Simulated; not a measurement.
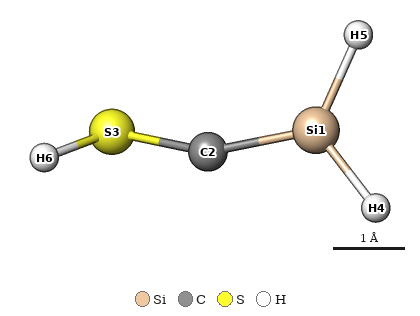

Fig. 1: The input geometry of run A (ball-and-stick view, seen at a tilt; atoms are numbered from 1 in the order of the input). Bond lengths as drawn: C–S 1.65 Å, C–Si 1.67 Å, H–S 1.35 Å and H–Si 1.48 Å.

# CH$_{3}$SSi: a changed input and its effect

System: CH$_{3}$SSi, multiplicity 2, SMILES [SiH2]=[C]S.
Method of run A: UKS PBE-D4/def2-TZVPP.

The geometry comes from this level: PBE0-D4/def2-TZVP. Text and figures count atoms from 1; the logs count them from 0 in places.

## Input, run A
```yaml
crystal:
  periodic: [false, false, false]
  atoms:
    - {symbol: Si, position_ang: [-0.821508, 0.379375, -0.773668]}
    - {symbol: C, position_ang: [0.185421, -0.338088, 0.354093]}
    - {symbol: S, position_ang: [1.013392, -0.474298, 1.776620]}
    - {symbol: H, position_ang: [-1.519997, -0.433811, -1.789135]}
    - {symbol: H, position_ang: [-1.047746, 1.839727, -0.897476]}
    - {symbol: H, position_ang: [2.190448, -0.972896, 1.329566]}
basis:
  gaussian: {orbitals: def2-TZVPP}
magnetization: {spin_polarized: true, initial_magnetization: 1}
hamiltonian: {xc: pbe, dispersion: d4}
```

Command:
```bash
dft run in.yaml --threads 2 --pin off --events-out ev --progress --plain --max-ram 4352MiB
```

Hardware: 2 threads of Arm Neoverse V1, 23 GiB of memory available, shared host.

## Output (run A)
```
Functional definition: PBE
  parameter kappa = 0.804
  parameter beta = 0.06672455060314922
  exchange = pbe_x(kappa = kappa, mu = beta*pi^2/3)
  correlation = pbe_c(beta = beta)
929 factors; their error is unknown
mean field evaluation 1: about -19773.2629 eV, gradient 5.1e1 eV
mean field evaluation 2: about -19709.8524 eV, gradient 9.3e1 eV
mean field evaluation 4: about -19785.9544 eV, gradient 9.7e0 eV
mean field evaluation 8: about -19786.4375 eV, gradient 1.7e-1 eV
mean field evaluation 16: about -19786.4169 eV, gradient 1.4e-3 eV
mean field -19786.41688628 eV, -727.1374088557 hartree, gradient 5.5e-5 eV, S^2 0.755278; 0 other end points of the search recorded, 0 dependent functions left out
reference -19786.41692463 eV, -727.1374102650 hartree; 20, 19 occupied and 137, 138 virtual orbitals, 929 factors
Total energy: -19786.54598304 eV, -727.1421530740 hartree
```

For run B the input was changed thus:
```diff
-    - {symbol: Si, position_ang: [-0.821508, 0.379375, -0.773668]}
-    - {symbol: C, position_ang: [0.185421, -0.338088, 0.354093]}
-    - {symbol: S, position_ang: [1.013392, -0.474298, 1.776620]}
-    - {symbol: H, position_ang: [-1.519997, -0.433811, -1.789135]}
-    - {symbol: H, position_ang: [-1.047746, 1.839727, -0.897476]}
-    - {symbol: H, position_ang: [2.190448, -0.972896, 1.329566]}
+    - {symbol: Si, position_ang: [-0.817832, 0.380353, -0.776802]}
+    - {symbol: C, position_ang: [0.178656, -0.335499, 0.361214]}
+    - {symbol: S, position_ang: [1.017455, -0.451993, 1.779384]}
+    - {symbol: H, position_ang: [-1.551542, -0.439313, -1.761703]}
+    - {symbol: H, position_ang: [-1.002579, 1.842825, -0.938861]}
+    - {symbol: H, position_ang: [2.175842, -0.996373, 1.336769]}
```

Predict how the results change.

The energy is the same within 0.01 kcal/mol.

## Output (run B)
```
Functional definition: PBE
  parameter kappa = 0.804
  parameter beta = 0.06672455060314922
  exchange = pbe_x(kappa = kappa, mu = beta*pi^2/3)
  correlation = pbe_c(beta = beta)
929 factors; their error is unknown
mean field evaluation 1: about -19773.2631 eV, gradient 5.1e1 eV
mean field evaluation 2: about -19709.8417 eV, gradient 9.3e1 eV
mean field evaluation 4: about -19785.9540 eV, gradient 9.7e0 eV
mean field evaluation 8: about -19786.4375 eV, gradient 1.7e-1 eV
mean field evaluation 16: about -19786.4169 eV, gradient 1.4e-3 eV
mean field -19786.41692440 eV, -727.1374102565 hartree, gradient 5.5e-5 eV, S^2 0.755283; 0 other end points of the search recorded, 0 dependent functions left out
reference -19786.41696274 eV, -727.1374116656 hartree; 20, 19 occupied and 137, 138 virtual orbitals, 929 factors
Total energy: -19786.54603301 eV, -727.1421549104 hartree
```

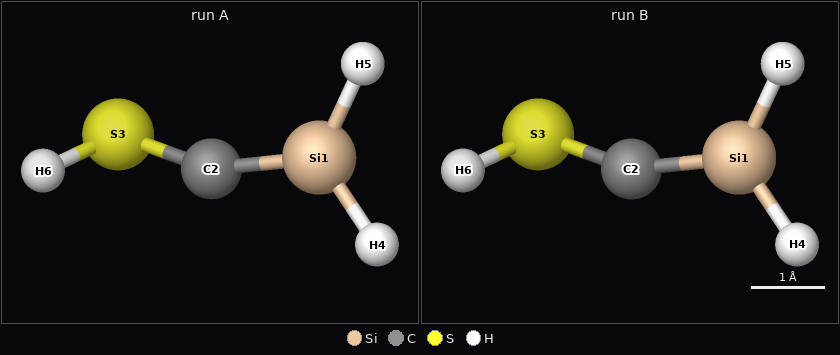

Fig. 2: The two input geometries at one scale (ball-and-stick view, seen at a tilt). The atoms keep their places after the best rigid fit (all moves are under 0.005 Å).

## The two runs side by side

```tsv
quantity	run A	run B
outcome	converged	converged
total energy (hartree)	−727.142153	−727.142155
⟨S²⟩	0.755	0.755
basis functions	157	157
wall time (shared host)	2.7 s	2.6 s
```
